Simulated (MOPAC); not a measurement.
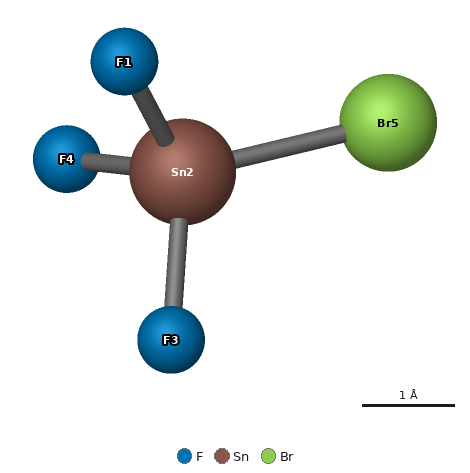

*The structure (ball-and-stick view, seen at a tilt; atoms are numbered from 1 in the order of the input). Sticks mark near contacts.*

**Frequency calculation of SnBrF$_{3}$**

- system: SnBrF$_{3}$
- method: PM6-D3H4, closed shell, dispersion D3H4 (MOPAC 23.2.5)

The geometry was optimised with PM6-D3H4.

**Input file (mol.mop)**
```
PM6-D3H4 THERMO(200,600,200) FORCE CHARGE=0 AUX(PRECISION=6) T=10M THREADS=1
frequencies of BrF3Sn

F     -0.983855 1    -0.473614 1     1.631671 1
Sn     0.008880 1    -0.049440 1    -0.001864 1
F      1.858908 1    -0.626667 1     0.277613 1
F     -0.733414 1    -1.157454 1    -1.435458 1
Br    -0.118355 1     2.285126 1    -0.532187 1
```

Machine: 1 thread of Arm Neoverse V1, 24 GiB of memory available, shared host.

Run as:
```bash
mopac mol.mop
```

**What the program printed**
```
MOPAC v23.2.5
PM6-D3H4 CALCULATION RESULTS

 *  PM6-D3H4   - CORRECT DISPERSION AND HYDROGEN BOND TERMS USING THE D3H4 METHOD
 *
 *
 *
 *                 CHARGE ON SYSTEM = 0
 *
 *
 *
 *  FORCE      - FORCE CALCULATION SPECIFIED
 *  THREADS=1  - MULTI-THREADING NOT USED
 *  AUX        - OUTPUT AUXILIARY INFORMATION
 *  THERMO     - THERMODYNAMIC QUANTITIES TO BE CALCULATED
PM6-D3H4 THERMO(200,600,200) FORCE CHARGE=0 AUX(PRECISION=6) T=10M THREADS=1
 frequencies of BrF3Sn

   ATOM   CHEMICAL          X               Y               Z
  NUMBER   SYMBOL      (ANGSTROMS)     (ANGSTROMS)     (ANGSTROMS)

     1       F         -0.98385500  *  -0.47361400  *   1.63167100  *
     2      Sn          0.00888000  *  -0.04944000  *  -0.00186400  *
     3       F          1.85890800  *  -0.62666700  *   0.27761300  *
     4       F         -0.73341400  *  -1.15745400  *  -1.43545800  *
     5      Br         -0.11835500  *   2.28512600  *  -0.53218700  *

          CARTESIAN COORDINATES

    NO.       ATOM           X           Y           Z

     1         F         -0.9839     -0.4736      1.6317
     2        Sn          0.0089     -0.0494     -0.0019
     3         F          1.8589     -0.6267      0.2776
     4         F         -0.7334     -1.1575     -1.4355
     5        Br         -0.1184      2.2851     -0.5322

           Empirical Formula: F3 Sn Br  =     5 atoms

      MOLECULAR POINT GROUP   :   C3v

      RHF CALCULATION, NO. OF DOUBLY OCCUPIED LEVELS = 16

          HEAT OF FORMATION =    -204.326940 KCALS/MOLE

          CARTESIAN COORDINATE DERIVATIVES

   NUMBER  ATOM         X            Y            Z

     1       F      0.004155    -0.002879    -0.003749
     2      Sn     -0.001611    -0.001731     0.003537
     3       F      0.001918    -0.000894     0.001260
     4       F     -0.000456     0.004053     0.001309
     5      Br     -0.004005     0.001451    -0.002356

 DIPOLE           X         Y         Z       TOTAL
 POINT-CHG.     0.777    -1.055    -1.651     2.107
 HYBRID        -0.033     0.045     0.070     0.089
 SUM            0.744    -1.010    -1.581     2.018

          GRADIENT NORM =   0.01029

          MOLECULAR WEIGHT =  255.59

          ROTATIONAL CONSTANTS IN CM(-1)

          A =    0.08929044   B =    0.03406592   C =    0.03406460

           PRINCIPAL MOMENTS OF INERTIA IN UNITS OF 10**(-40)*GRAM-CM**2

          A =      313.5022   B =      821.7230   C =      821.7550

          ORIENTATION OF MOLECULE IN FORCE CALCULATION

    NO.       ATOM         X         Y         Z

     1          F      -2.1749    0.2944    0.4610
     2         Sn      -0.2169    0.2944    0.4610
     3          F       0.3629    2.1647    0.4610
     4          F       0.3627   -0.4918    2.1580
     5         Br       0.6668   -0.9051   -1.4172

    FIRST DERIVATIVES WILL BE USED IN THE CALCULATION OF SECOND DERIVATIVES

          ESTIMATED TIME TO COMPLETE CALCULATION =        0.23 SECONDS

    FOR POINT-GROUP C3v  THERE ARE   6 UNIQUE SYMMETRY FUNCTIONS.

 STEP:   1 TIME =     0.01 SECS, INTEGRAL =      0.01 TIME LEFT:    599.98
 STEP:   2 TIME =     0.01 SECS, INTEGRAL =      0.02 TIME LEFT:    599.98
 STEP:   3 TIME =     0.00 SECS, INTEGRAL =      0.02 TIME LEFT:    599.98
 STEP:   4 TIME =     0.01 SECS, INTEGRAL =      0.02 TIME LEFT:    599.97
 STEP:   5 TIME =     0.00 SECS, INTEGRAL =      0.02 TIME LEFT:    599.97
 STEP:   6 TIME =     0.01 SECS, INTEGRAL =      0.03 TIME LEFT:    599.96
 STEP:   7                       INTEGRAL =      0.03 TIME LEFT:    599.96
 STEP:   8                       INTEGRAL =      0.03 TIME LEFT:    599.96
 STEP:   9                       INTEGRAL =      0.03 TIME LEFT:    599.96
 STEP:  10                       INTEGRAL =      0.03 TIME LEFT:    599.96
 STEP:  11                       INTEGRAL =      0.03 TIME LEFT:    599.96
 STEP:  12                       INTEGRAL =      0.03 TIME LEFT:    599.96
 STEP:  13 TIME =     0.01 SECS, INTEGRAL =      0.04 TIME LEFT:    599.95
 STEP:  14 TIME =     0.00 SECS, INTEGRAL =      0.04 TIME LEFT:    599.95
 STEP:  15 TIME =     0.01 SECS, INTEGRAL =      0.05 TIME LEFT:    599.95

(To convert to Hartree/Bohr^2, multiply by (10^(-21) x N x a0^2)/(4.184 x 627.51) =  0.0642)

           FORCE MATRIX IN MILLIDYNES/ANGSTROM

                  F  1      Sn  2       F  3       F  4      Br  5
 ------------------------------------------------------------------
     F    1   3.705091
    Sn    2   3.587547   7.870193
     F    3   0.096451   3.587420   3.705091
     F    4   0.096610   3.587460   0.096451   3.705091
    Br    5   0.095789   1.545206   0.095872   0.095976   1.703418

          HEAT OF FORMATION =    -204.326940 KCALS/MOLE

          ZERO POINT ENERGY       3.902 KCAL/MOL

           NORMAL COORDINATE ANALYSIS (Total motion = 1 Angstrom)

   Root No.       1         2         3         4         5         6         7         8

                 1 E       1 E       2 E       2 E       1 A1      2 A1      3 A1      3 E

                  95.2      95.2     143.7     143.7     153.6     245.0     598.9     627.2

           1   -0.0674    0.0120   -0.0252   -0.0884    0.0201    0.1020    0.3137    0.4484
           2    0.2207    0.0201    0.3381   -0.1226    0.1513    0.0382   -0.0002   -0.0015
           3    0.3242   -0.0955   -0.2314    0.0242    0.2369    0.0598   -0.0003   -0.0019
           4   -0.0704    0.0125   -0.0252   -0.0881    0.0201    0.0960   -0.0210   -0.0926
           5   -0.0040    0.0682   -0.0855    0.0040   -0.0272   -0.1304    0.0285    0.0006
           6   -0.0306   -0.0377    0.0428   -0.0440   -0.0427   -0.2041    0.0447   -0.0439
           7    0.0125   -0.1968   -0.1336    0.3187   -0.1504   -0.0666   -0.0927    0.0388
           8   -0.0286    0.1301   -0.0522   -0.1223    0.0256   -0.0861   -0.2997    0.1244
           9   -0.1498    0.3103   -0.0169    0.2312    0.2369    0.0598   -0.0003    0.0009
          10    0.0761    0.1810    0.2823    0.2006   -0.1504   -0.0666   -0.0927    0.0937
          11   -0.1909   -0.1708    0.1326    0.2253    0.2041    0.0904    0.1257   -0.1264
          12   -0.1651   -0.2034    0.0391   -0.0402    0.1229   -0.0530   -0.2720    0.2765
          13    0.0995   -0.0177    0.0081    0.0284    0.0369   -0.1352    0.0007   -0.0006
          14    0.0056   -0.0964    0.0276   -0.0013   -0.0501    0.1835   -0.0010   -0.0000
          15    0.0432    0.0532   -0.0138    0.0142   -0.0785    0.2874   -0.0016   -0.0003

   Root No.       9

                 3 E

                 627.2

           1    0.1097
           2    0.0002
           3   -0.0008
           4   -0.0227
           5   -0.0898
           6    0.0467
           7    0.1313
           8    0.4281
           9    0.0019
          10   -0.0988
          11    0.1349
          12   -0.2939
          13   -0.0001
          14   -0.0005
          15    0.0003

           MASS-WEIGHTED COORDINATE ANALYSIS (NORMAL COORDINATES)

   Root No.       1         2         3         4         5         6         7         8

                 1 E       1 E       2 E       2 E       1 A1      2 A1      3 A1      3 E

                  95.2      95.2     143.7     143.7     153.6     245.0     598.9     627.2

           1   -0.1154    0.0229   -0.0378   -0.1504    0.0368    0.1002    0.5584    0.7229
           2    0.3804    0.0245    0.5747   -0.1893    0.2767    0.0375   -0.0004   -0.0024
           3    0.5538   -0.1735   -0.3902    0.0289    0.4332    0.0587   -0.0006   -0.0031
           4   -0.3013    0.0597   -0.0946   -0.3748    0.0917    0.2358   -0.0935   -0.3731
           5   -0.0102    0.2859   -0.3600    0.0058   -0.1246   -0.3201    0.1270    0.0021
           6   -0.1353   -0.1545    0.1854   -0.1800   -0.1950   -0.5012    0.1989   -0.1768
           7    0.0135   -0.3302   -0.2412    0.5308   -0.2751   -0.0655   -0.1650    0.0626
           8   -0.0439    0.2192   -0.0814   -0.2090    0.0469   -0.0846   -0.5335    0.2008
           9   -0.2451    0.5260   -0.0405    0.3892    0.4333    0.0587   -0.0005    0.0014
          10    0.1383    0.3001    0.4641    0.3531   -0.2751   -0.0655   -0.1650    0.1509
          11   -0.3353   -0.2783    0.2112    0.3870    0.3734    0.0888    0.2239   -0.2036
          12   -0.2923   -0.3339    0.0678   -0.0658    0.2248   -0.0520   -0.4842    0.4455
          13    0.3495   -0.0692    0.0251    0.0992    0.1385   -0.2724    0.0026   -0.0019
          14    0.0118   -0.3316    0.0952   -0.0015   -0.1880    0.3698   -0.0036   -0.0000
          15    0.1569    0.1792   -0.0490    0.0476   -0.2944    0.5789   -0.0057   -0.0009

   Root No.       9

                 3 E

                 627.2

           1    0.1745
           2    0.0003
           3   -0.0013
           4   -0.0901
           5   -0.3575
           6    0.1859
           7    0.2092
           8    0.6819
           9    0.0031
          10   -0.1575
          11    0.2149
          12   -0.4683
          13   -0.0005
          14   -0.0018
          15    0.0009

          DESCRIPTION OF VIBRATIONS

 VIBRATION          2    1E          ATOM PAIR     ENERGY CONTRIBUTION    RADIAL
 FREQUENCY            95.20         Sn2 -- F 3         +26.2% ( 97.4%)      5.2%
 TRANSITION DIPOLE   1.0476         Sn2 -- Br5         +25.9% ( 96.8%)      0.0%
 TRAVEL (Ang.)       0.2937         Sn2 -- F 4         +25.0% ( 95.1%)      5.0%
 REDUCED MASS        8.2106         F 1 -- Sn2         +23.0% ( 91.3%)      1.9%
 EFFECTIVE MASS     69.8752
 FORCE CONSTANT      0.0438

 VIBRATION          4    2E          ATOM PAIR     ENERGY CONTRIBUTION    RADIAL
 FREQUENCY           143.68         Sn2 -- F 3         +38.7% ( 98.9%)      0.3%
 TRANSITION DIPOLE   2.2670         Sn2 -- F 4         +25.8% ( 80.7%)      3.8%
 TRAVEL (Ang.)       0.2232         Sn2 -- Br5         +24.1% ( 78.0%)      0.0%
 REDUCED MASS        9.4247         F 1 -- Sn2         +11.4% ( 53.7%)     38.1%
 EFFECTIVE MASS     55.2109
 FORCE CONSTANT      0.1146

 VIBRATION          5    1A1         ATOM PAIR     ENERGY CONTRIBUTION    RADIAL
 FREQUENCY           153.61         Sn2 -- F 4         +29.0% ( 54.3%)      0.5%
 TRANSITION DIPOLE   2.6708         Sn2 -- F 3         +29.0% ( 54.3%)      0.5%
 TRAVEL (Ang.)       0.2689         F 1 -- Sn2         +29.0% ( 54.3%)      0.5%
 REDUCED MASS        6.0703         Sn2 -- Br5         +13.0% ( 36.4%)    100.0%
 EFFECTIVE MASS     31.8457
 FORCE CONSTANT      0.0844

 VIBRATION          6    2A1         ATOM PAIR     ENERGY CONTRIBUTION    RADIAL
 FREQUENCY           244.96         Sn2 -- Br5         +54.7% (104.2%)    100.0%
 TRANSITION DIPOLE   5.5431         Sn2 -- F 4         +15.1% ( 54.7%)      4.0%
 TRAVEL (Ang.)       0.0794         Sn2 -- F 3         +15.1% ( 54.7%)      4.0%
 REDUCED MASS       43.7188         F 1 -- Sn2         +15.1% ( 54.7%)      4.0%
 EFFECTIVE MASS     97.9748
 FORCE CONSTANT      1.5456

 VIBRATION          7    3A1         ATOM PAIR     ENERGY CONTRIBUTION    RADIAL
 FREQUENCY           598.92         F 1 -- Sn2         +33.0% ( 57.7%)     88.4%
 TRANSITION DIPOLE   2.2130         Sn2 -- F 3         +33.0% ( 57.7%)     88.4%
 TRAVEL (Ang.)       0.1366         Sn2 -- F 4         +33.0% ( 57.7%)     88.4%
 REDUCED MASS        6.0351         Sn2 -- Br5          +0.9% (  9.5%)    100.0%
 EFFECTIVE MASS     23.0557
 FORCE CONSTANT      1.2755

 VIBRATION          9    3E          ATOM PAIR     ENERGY CONTRIBUTION    RADIAL
 FREQUENCY           627.20         Sn2 -- F 3         +57.2% ( 79.4%)     97.2%
 TRANSITION DIPOLE   3.1808         Sn2 -- F 4         +33.9% ( 61.0%)     87.8%
 TRAVEL (Ang.)       0.1038         F 1 -- Sn2          +6.1% ( 25.9%)     30.0%
 REDUCED MASS        9.9855         Sn2 -- Br5          +2.8% ( 17.6%)      0.0%
 EFFECTIVE MASS     30.0359
 FORCE CONSTANT      2.3144

      SYMMETRY NUMBER FOR POINT-GROUP C3v =  3

          SYSTEM IS A GROUND STATE

 frequencies of BrF3Sn

          MOLECULE IS NOT LINEAR

          THERE ARE  9 GENUINE VIBRATIONS IN THIS SYSTEM
          THIS THERMODYNAMICS CALCULATION IS LIMITED TO
          MOLECULES WHICH HAVE NO INTERNAL ROTATIONS

                    CALCULATED THERMODYNAMIC PROPERTIES
                                          *
   TEMP. (K)   PARTITION FUNCTION   H.O.F.    ENTHALPY  HEAT CAPACITY ENTROPY
                                   KCAL/MOL   CAL/MOLE    CAL/K/MOL  CAL/K/MOL

 298.00  VIB.     0.9474D+02                  2745.6463    14.3750    18.2575
         ROT.     0.1730D+06                   888.2803     2.9808    26.9487
         INT.     0.1639D+08                  3633.9266    17.3558    45.2062
         TRA.     0.3950D+28                  1480.4672     4.9680    42.5130
         TOT.                     -204.327    5114.3937    22.3238    87.7192

 200.00  VIB.     0.1833D+02                  1432.9428    12.2199    12.9446
         ROT.     0.9512D+05                   596.1613     2.9808    25.7600
         INT.     0.1744D+07                  2029.1041    15.2007    38.7046
         TRA.     0.2172D+28                   993.6021     4.9680    40.5318
         TOT.                     -206.419    3022.7062    20.1687    79.2364

 400.00  VIB.     0.4146D+03                  4282.5539    15.6369    22.6840
         ROT.     0.2691D+06                  1192.3226     2.9808    27.8262
         INT.     0.1116D+09                  5474.8765    18.6177    50.5101
         TRA.     0.6143D+28                  1987.2043     4.9680    43.9754
         TOT.                     -201.979    7462.0807    23.5857    94.4855

 600.00  VIB.     0.4478D+04                  7541.7697    16.7695    29.2761
         ROT.     0.4943D+06                  1788.4838     2.9808    29.0348
         INT.     0.2214D+10                  9330.2535    19.7503    58.3108
         TRA.     0.1129D+29                  2980.8064     4.9680    45.9898
         TOT.                     -197.130   12311.0599    24.7183   104.3006

   *: NOTE: HEATS OF FORMATION ARE RELATIVE TO THE
            ELEMENTS IN THEIR STANDARD STATE AT 298K
              (=  Standard Enthalpy of Formation).

            Hvib:  Zero-point energy is not included.
                   frequencies of less than zero cm-1 are not included.
            Hrot = (3/2)RT
            Htra = (3/2)RT + pV = (5/2)RT

            Heat capacity is Cp, not Cv

           FORCE CONSTANT IN CARTESIAN COORDINATES (Millidynes/A)

    ATOM   CHEMICAL       X               Y               Z
   NUMBER   SYMBOL  FORCE CONSTANT  FORCE CONSTANT  FORCE CONSTANT

      1       F        3.701257        0.120668        0.121679
      2      Sn        4.794097        4.613997        4.042451
      3       F        0.431988        3.389938        0.121679
      4       F        0.431444        0.693930        2.818230
      5      Br        0.294818        0.481102        1.072271

 *                    *
 * JOB ENDED NORMALLY *
 *                    *

 TOTAL JOB TIME:             0.05 SECONDS

 == MOPAC DONE ==
```

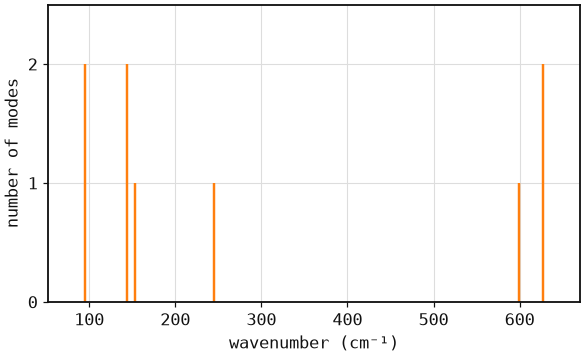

*Harmonic vibrational wavenumbers from the force constants; neighbouring modes closer than 3 cm⁻¹ are counted in one stick.*

9 modes from 95 to 627 cm⁻¹, none imaginary.

**Summary**

- outcome: converged
- heat of formation: −204.33 kcal/mol
- basis functions: 25
- zero-point energy: 0.006219 hartree
- wavenumbers, lowest and highest: 95 and 627 cm⁻¹
- peak memory: 0.084 GiB

MOPAC's energies along a path are heats of formation.
